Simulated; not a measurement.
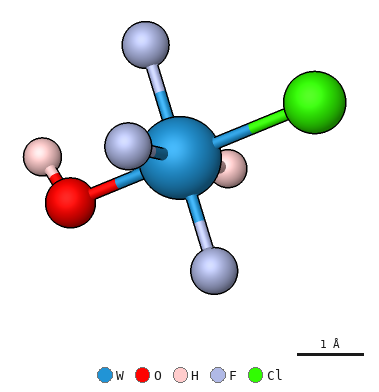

WH$_{2}$OClF$_{3}$, before the relaxation. The picture is a ball-and-stick view, seen at a tilt.

The run prepares the start of a later molecular dynamics calculation, from a guessed geometry.

Computed with RKS r2SCAN/def2-SVP.

Input
```yaml
crystal:
  periodic: [false, false, false]
  atoms:
    - { symbol: W, position_ang: [0.0, 0.0, 0.0] }
    - { symbol: O, position_ang: [0.0, 0.0, 1.94] }
    - { symbol: H, position_ang: [-0.9095, -0.2814, 2.2771] }
    - { symbol: F, position_ang: [1.85, 0.0, 0.0] }
    - { symbol: F, position_ang: [0.0, 1.85, 0.0] }
    - { symbol: F, position_ang: [-1.85, 0.0, 0.0] }
    - { symbol: H, position_ang: [0.0, -1.72, 0.0] }
    - { symbol: Cl, position_ang: [0.0, 0.0, -2.39] }
basis:
  gaussian: { orbitals: def2-SVP }
hamiltonian:
  xc: r2scan
relax:
  f_tol: 0.02
  max_steps: 40
```

Run as
```bash
dft run input.yaml --threads 4 --pin off --max-ram 5120MiB --backend cpu --events-out ev --progress --plain --runs-dir out
```

**Predict the outcome.**

Over 24 accepted moves (29 points after the start) the energy falls by 0.781 eV. Largest force component: 2 eV/Å at the start, 0.011 eV/Å at the end. The line search rejected the trial steps at points 10, 15, 20, 24, 26 of the run, counted from 0. The atom that moves furthest after the best rigid fit is Cl8 (0.91 Å). Largest moves by element: Cl 0.91 Å, H 0.90 Å, F 0.83 Å, O 0.62 Å, W 0.19 Å. Some distances before and after: W1–Cl8 2.390 → 2.311 Å, W1–O2 1.940 → 1.887 Å, O2–H3 1.010 → 0.971 Å, W1–H7 1.720 → 1.684 Å. Bond angles that change, for instance: F5–W1–H7 180.0° → 130.9°, O2–W1–Cl8 180.0° → 131.7°, O2–W1–F5 90.0° → 137.9°.

History of the run:

| step | E − E(0), eV | largest force component, eV/Å | note |
| --- | --- | --- | --- |
| 0 | 0.0000 | 1.9699 |  |
| 1 | -0.4025 | 1.0639 |  |
| 2 | -0.4985 | 0.8065 |  |
| 3 | -0.5621 | 1.1504 |  |
| 4 | -0.5627 | 1.3527 |  |
| 5 | -0.6223 | 0.1922 |  |
| 6 | -0.6253 | 0.1202 |  |
| 7 | -0.6300 | 0.0607 |  |
| 8 | -0.6319 | 0.0960 |  |
| 9 | -0.6360 | 0.1141 |  |
| 10 | -0.6338 | 0.5312 | rejected |
| 11 | -0.6402 | 0.0957 |  |
| 12 | -0.6476 | 0.3955 |  |
| 13 | -0.6562 | 0.6861 |  |
| 14 | -0.6617 | 0.6910 |  |
| 15 | -0.6565 | 0.3165 | rejected |
| 16 | -0.6772 | 0.3702 |  |
| 17 | -0.6890 | 0.1633 |  |
| 18 | -0.7025 | 0.3409 |  |
| 19 | -0.7135 | 0.2042 |  |
| 20 | -0.6431 | 2.3025 | rejected |
| 21 | -0.7347 | 0.2646 |  |
| 22 | -0.7455 | 0.9628 |  |
| 23 | -0.7741 | 0.2408 |  |
| 24 | -0.7488 | 0.3762 | rejected |
| 25 | -0.7796 | 0.1050 |  |
| 26 | -0.7795 | 0.0687 | rejected |
| 27 | -0.7806 | 0.0476 |  |
| 28 | -0.7808 | 0.0499 |  |
| 29 | -0.7809 | 0.0110 |  |

The structure at the end:

```xyz
8

W    -0.0182    0.1894    0.0101
O     0.1789   -0.5551    1.7330
H    -0.6206   -0.8129    2.2197
F     1.7894    0.5317    0.3057
F    -0.3563    1.8661   -0.7478
F    -1.7712    0.4912    0.6220
H    -0.7551   -1.3035   -0.2411
Cl    0.6435   -0.5583   -2.0744
```

The end point in the same view:

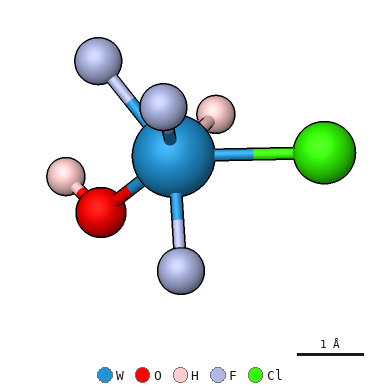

The r2SCAN/def2-SVP relaxation behind this (8 atoms in its input) needed 1.9 min (wall time) on 4 threads of Arm Neoverse V1, with a peak memory of 0.21 GiB. The host was shared, and the program was a development build.
